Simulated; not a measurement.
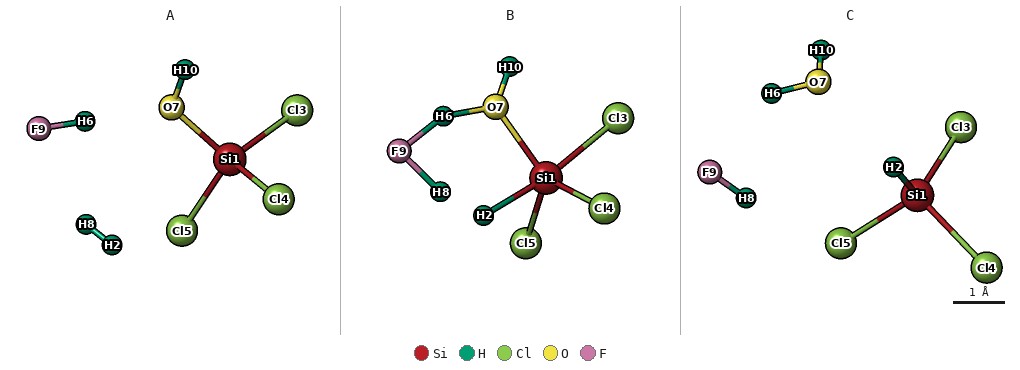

Three geometries of SiH₄OCl₃F: a saddle point and the two minima that it joins, in shuffled order. A ball-and-stick model, seen at a tilt. Sticks join atoms that are closer than about 1.2 times the sum of their covalent radii (a little more with hydrogen).

Stationary points at PBE0-D4/def2-TZVP, single-point energies with CCSD(T)/CBS, B3LYP-D4, SPW92 (LDA), B2PLYP (def2-TZVPP where no basis is named). The energies are electronic, without zero-point or thermal terms, and both ends are the minima reached downhill from the saddle, with any fragments still in contact. CCSD(T)/CBS stands for a frozen-core estimate: MP2 correlation extrapolated from def2-TZVPP and def2-QZVPP, CCSD(T) minus MP2 from the smaller set.

Q: Which frame is the transition state, what reaction does it lead through, and what barrier is to be expected?

A: Frame B is the saddle point. Counted by bonded pieces, C holds HF + H₂O + SiHCl₃ and A holds HF + H₂ + SiHCl₃O. From C over the saddle to A, bonds form: Si1–O7 (3.00 → 1.75 → 1.64 Å), H2–H8 (3.39 → 0.99 → 0.75 Å), H6–F9 (2.00 → 1.21 → 0.93 Å). Bonds break: Si1–H2 (1.46 → 1.67 → 3.81 Å), H6–O7 (0.96 → 1.13 → 1.75 Å), H8–F9 (0.93 → 1.16 → 2.64 Å). The saddle has one imaginary mode, 1144i cm⁻¹. With CCSD(T)/CBS the barrier is 124.0 kJ/mol from C and 199.7 kJ/mol from A, and A lies 75.8 kJ/mol below C.

| level | barrier from C (kJ/mol) | barrier from A (kJ/mol) | A less C (kJ/mol) |
| --- | --- | --- | --- |
| CCSD(T)/CBS | 124.0 | 199.7 | −75.8 |
| B3LYP-D4 | 113.2 | 188.1 | −75.0 |
| SPW92 (LDA) | 18.6 | 81.4 | −62.8 |
| B2PLYP | 119.4 | 195.5 | −76.2 |

Against CCSD(T)/CBS, B2PLYP comes closest on the barrier from C (−4.6 kJ/mol) and SPW92 (LDA) misses most (−105.4 kJ/mol).

Cost: 12 of the runs behind this (inputs of 10 atoms) needed 1.1 s to 2.3 min of wall time each (median 3.7 s), on 8 threads of Arm Neoverse V1. For example: B3LYP-D4/def2-TZVPP (3 runs), 2.6 to 2.8 s each; PBE0-D4/def2-TZVP vibrational analysis (3 runs), 2.1 to 2.3 min each. Launch command: `dft run in.yaml --threads 8 --pin off --events-out ev --progress --plain --max-ram 19148MiB`. This isn't a like-for-like benchmark. The hosts were shared, and the program was a development build.
